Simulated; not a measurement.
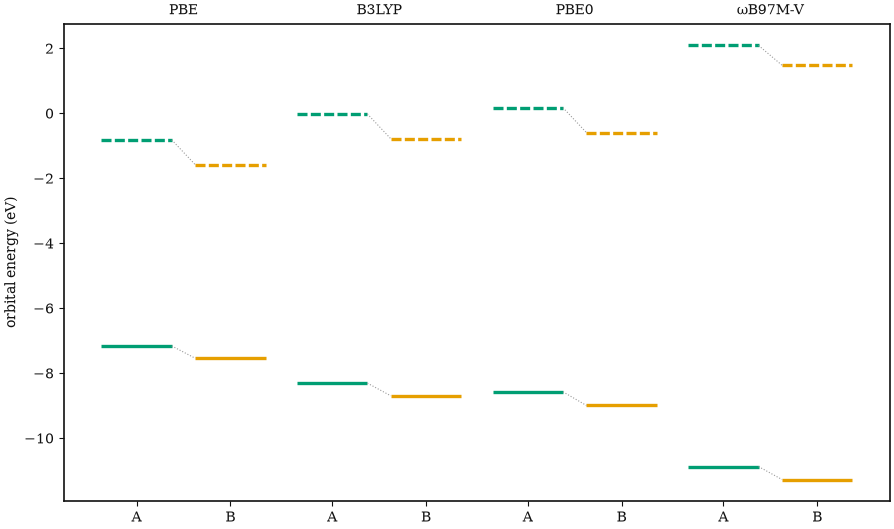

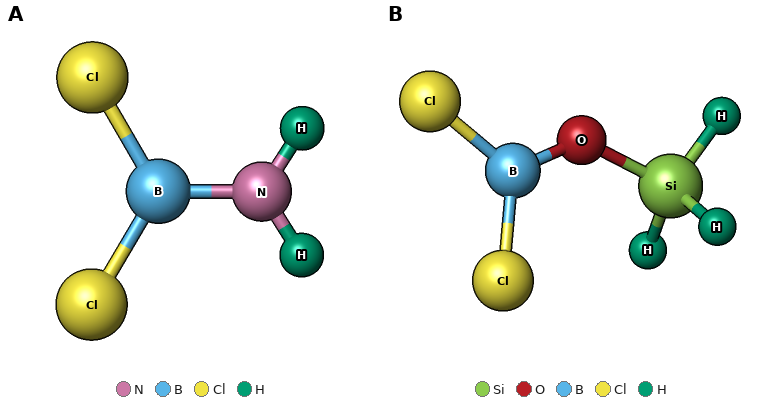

One change: A, BNH₂Cl₂ (SMILES NB(Cl)Cl), becomes B, BSiH₃OCl₂ (SMILES [SiH3]OB(Cl)Cl). NH₂ on B is replaced by SiH₃O (bound through O). HOMO (solid) and LUMO (dashed) computed in def2-TZVPP at PBE0-D4/def2-TZVP geometries, both minima by their frequencies, gas phase. Empty levels above zero depend strongly on the basis.

Question: What does the change do to HOMO and LUMO?

Answer: PBE: the HOMO falls by 0.38 eV, the LUMO falls by 0.76 eV, and the separation goes from 6.34 to 5.96 eV. B3LYP: the HOMO falls by 0.39 eV, the LUMO falls by 0.77 eV, and the separation goes from 8.29 to 7.91 eV. PBE0: the HOMO falls by 0.42 eV, the LUMO falls by 0.77 eV, and the separation goes from 8.75 to 8.40 eV. ωB97M-V: the HOMO falls by 0.40 eV, the LUMO falls by 0.61 eV, and the separation goes from 12.96 to 12.75 eV.

Question: Do the functionals agree on the effect?

Answer: They agree on the direction for both levels; the HOMO shift lies between −0.42 and −0.38 eV and the LUMO shift between −0.77 and −0.61 eV, while the separations themselves differ by up to 6.8 eV between functionals.

Note: one conformer of each flexible molecule.
